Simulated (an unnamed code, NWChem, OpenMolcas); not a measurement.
A small benchmark: dipole moment

10 molecules of light elements (H to F); the dipole moment in D, computed less measured. Shapes, held fixed at every level: PBE0-D4/def2-TZVP. No vibrational averaging. Dipoles are compared by magnitude; molecules under 1 D, whose direction can flip, are left out. Programs: unnamed code, NWChem 7.3.0, OpenMolcas 26.06. A level may come from different programs for different species; with the same settings they agree closely. Measured values: NIST CCCBDB.

Levels: A = HF/3-21G; B = PBE-D4/def2-TZVPP; C = B3LYP/6-31G* (Cartesian functions); D = PBE0/def2-SVP.

```json
{"molecule": "HF (hydrogen fluoride)", "measured": "1.82", "A": "+0.34", "B": "-0.02", "C": "+0.02", "D": "+0.04"}
{"molecule": "H2O (water)", "measured": "1.85", "A": "+0.58", "B": "+0.04", "C": "+0.22", "D": "+0.15"}
{"molecule": "CH2F2 (difluoromethane)", "measured": "1.97", "A": "+0.42", "B": "-0.25", "C": "-0.28", "D": "-0.11"}
{"molecule": "C2F3N (cyanotrifluoromethane)", "measured": "1.33", "A": "-0.54", "B": "+0.15", "C": "+0.15", "D": "-0.05"}
{"molecule": "C2H2F2 (vinylidene fluoride)", "measured": "1.38", "A": "+0.26", "B": "-0.39", "C": "-0.43", "D": "-0.31"}
{"molecule": "C2H3F (SMILES C=CF)", "measured": "1.43", "A": "+0.32", "B": "-0.23", "C": "-0.23", "D": "-0.12"}
{"molecule": "CH5N (methylamine)", "measured": "1.31", "A": "+0.39", "B": "-0.06", "C": "+0.10", "D": "+0.03"}
{"molecule": "C2H4F2 (1,1-difluoroethane)", "measured": "2.27", "A": "+0.32", "B": "-0.22", "C": "-0.34", "D": "-0.13"}
{"molecule": "C2H5F (SMILES CCF)", "measured": "1.96", "A": "+0.25", "B": "-0.21", "C": "-0.26", "D": "-0.12"}
{"molecule": "C3H6O (SMILES CC(C)=O)", "measured": "2.88", "A": "+0.24", "B": "-0.02", "C": "-0.09", "D": "-0.01"}
```

Question: Which level does best on this set, which worst, and which err to one side?

Answer: 
```csv
level,kind,mean error,mean absolute error,worst case
HF/3-21G,Hartree–Fock,+0.258,0.366,H2O
PBE-D4/def2-TZVPP,GGA,-0.121,0.159,C2H2F2
B3LYP/6-31G* (Cartesian functions),global hybrid,-0.114,0.212,C2H2F2
PBE0/def2-SVP,global hybrid,-0.063,0.107,C2H2F2
```

On this set PBE0/def2-SVP has the smallest mean absolute error and HF/3-21G the largest. HF/3-21G is too high in 9 of 10; PBE-D4/def2-TZVPP is too low in 8 of 10; PBE0/def2-SVP is too low in 7 of 10. The levels differ in basis as well as in method. The tabulated value of C2F3N is in doubt (older tables, estimates, or at odds with other calculations) and kept here. Over the 9 molecules whose values aren't doubted the mean absolute errors are A 0.347; B 0.160; C 0.219; D 0.113. The set is small.

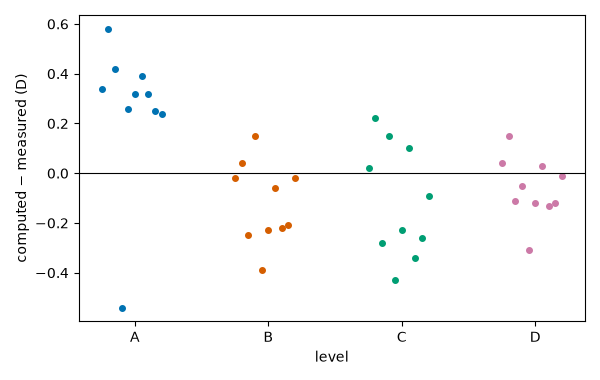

Errors of each level, one point a molecule.

Timing: timed runs behind this, on various AMD EPYC, Arm Neoverse and Intel Xeon processors (where recorded). For example: PBE-D4/def2-TZVPP single point in the unnamed code (10 runs, 2 to 10 atoms), 0.2 to 2.9 s each on 2 threads; PBE0-D4/def2-TZVP vibrational analysis in the unnamed code (10 runs, 2 to 10 atoms), 0.8 s to 2.3 min each on 2 threads. Each time covers all that its run computed. Some hosts were shared, so the times are rough. The unnamed code was a development build.
